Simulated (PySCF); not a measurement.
```xyz
19
charge 0, multiplicity 1
C     1.7909    0.1947   -1.0450
C     1.1941    0.4033    0.3383
C     0.6695   -0.8866    0.9792
Si   -0.9485   -1.4441    0.1962
C    -1.8840    0.2173    0.2460
F    -2.1917    0.4671    1.5761
C    -0.9886    1.3555   -0.2379
F    -0.8700    1.1842   -1.6060
O     0.2319    1.4654    0.3612
H     2.6837   -0.4439   -0.9685
H     2.0900    1.1615   -1.4736
H     1.0855   -0.2789   -1.7414
H     1.9870    0.8072    0.9867
H     1.4515   -1.6611    0.9508
H     0.4427   -0.6921    2.0408
H    -1.6665   -2.4575    1.0210
H    -0.8019   -1.9484   -1.2005
H    -2.8135    0.2447   -0.3458
H    -1.4874    2.3234   -0.0603
```

What structure does this define?

Formula C₅H₁₀F₂OSi. SMILES: `C[C@@H]1C[SiH2][C@@H](F)[C@H](F)O1`. Independent rings (smallest set): 1 of 6 members. Among its groups: ether, C–F bond, Si–H bond. This geometry has C1 symmetry. Coordination: 5 C tetrahedral; 1 Si tetrahedral; 1 O bent.

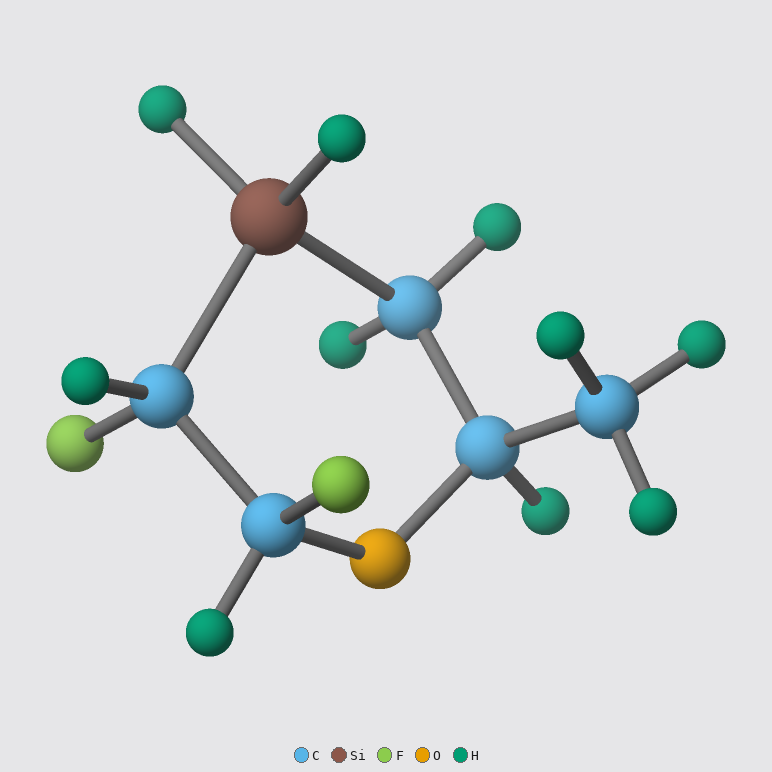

(Drawn from a calculation with PySCF.)

Timing: the wB97X-D/pcSseg-1 NMR shielding run behind this (19 atoms in its input) needed 38 s of wall time on one thread of Intel Xeon 6975P-C, with a peak memory of 1 GiB. The host was shared with other jobs, which can slow a run.
